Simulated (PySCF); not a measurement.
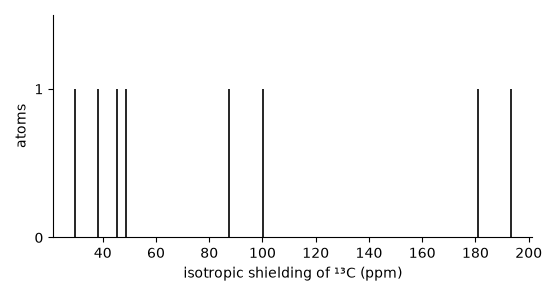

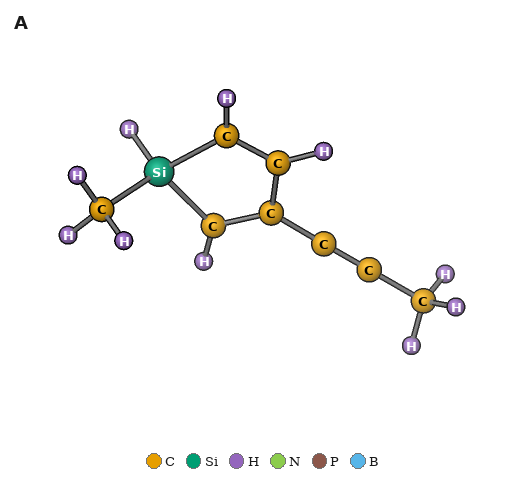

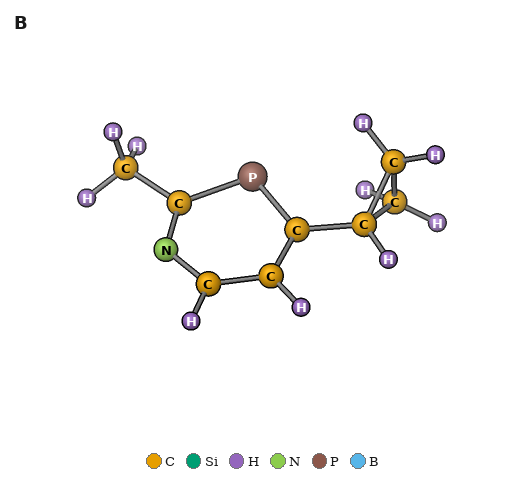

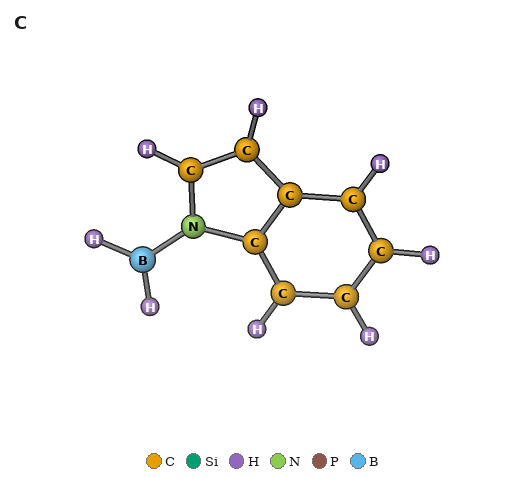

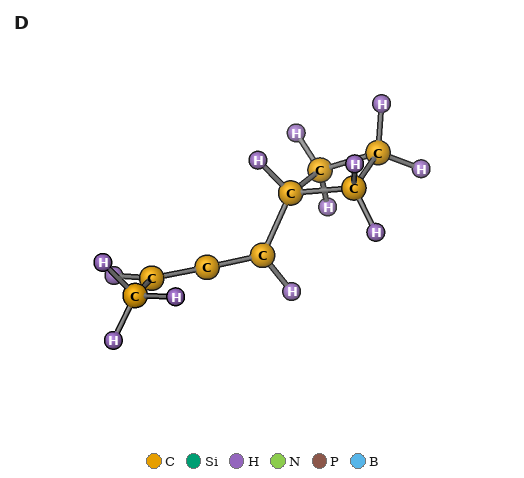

The sticks are computed shieldings of one of the molecules, for one fixed geometry (GFN2-xTB) with near-equal lines merged to their mean. Low shielding means a high chemical shift. Method: GIAO PBE0/pcSseg-1 NMR shielding, non-relativistic, gas phase (PySCF 2.14.0).

Which molecule gives this pattern?

A, `CC#CC1=C[Si@@H](C)C=C1`. Its 8 C atoms give lines at 29.6, 38.4, 45.5, 48.7, 87.3, 100.1, 180.9, 193.2 ppm.

The geometry is semi-empirical. Around B, P, Si such bond lengths and angles can be off by a tenth of an ångström or more and by several degrees, and values that hang on the shape move with them.

Timing: 4 timed runs behind this (PBE0/pcSseg-1 NMR shielding; inputs of 18 to 20 atoms) needed 24 to 58 s of wall time each, on one thread of Arm Neoverse V2. The hosts were shared with other jobs, which can slow a run.
